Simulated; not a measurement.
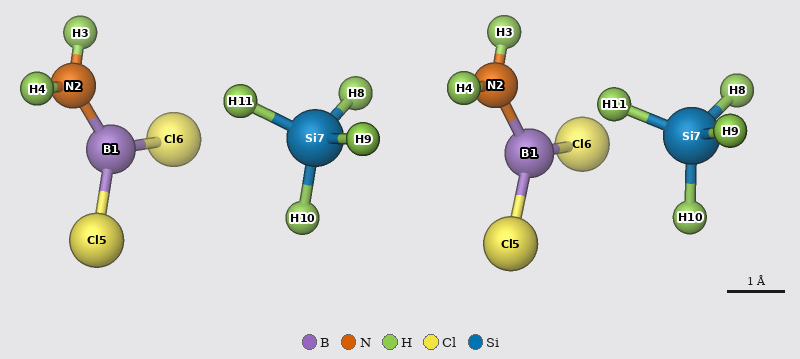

Two geometries of BSiNH₆Cl₂, drawn at one scale. One is the start of a relaxation, the other its converged end. The picture is a ball-and-stick view, seen from a free direction.

All numbers below come from RKS PBE-D4/6-31G* in the program. Set-up: no spin polarisation; force threshold 0.03 eV/Å; at most 50 steps.

**Which of the two is the end point?**

The left one is the relaxed one. The run was meant to prepare an end point of a later path (reaction) calculation, from a guessed geometry; whether the relaxed structure still is that end point isn't judged here. After 11 accepted moves (13 points after the start) the energy has fallen by 0.349 eV. Largest force component: 2.2 eV/Å at the start, 0.023 eV/Å at the end. The line search rejected the trial steps at points 4, 7 of the run, counted from 0. The forces were under the threshold at step 8 (counted from 0), but the run went on from there. The largest move after the best rigid fit is that of H9, 0.59 Å. By element the largest moves are H 0.59 Å, Si 0.44 Å, N 0.43 Å, B 0.34 Å, Cl 0.26 Å. Among the contacts that change: B1–N2 1.470 → 1.397 Å, Si7–H11 1.475 → 1.499 Å, B1–Cl5 1.770 → 1.777 Å.

Limits of the set-up: the start holds two separate molecules, 2.2 Å apart at their closest, whose relative position is a soft coordinate.

The PBE-D4/6-31G* relaxation behind this (11 atoms in its input) took 17 s of wall time on 2 threads of Intel Xeon 6975P-C (Granite Rapids), with a peak memory of 0.16 GiB. Command: `dft run input.yaml --threads 2 --pin off --max-ram 3072MiB --backend cpu --events-out ev --progress --plain --runs-dir out`. The host was shared with other jobs. The program was a development build.
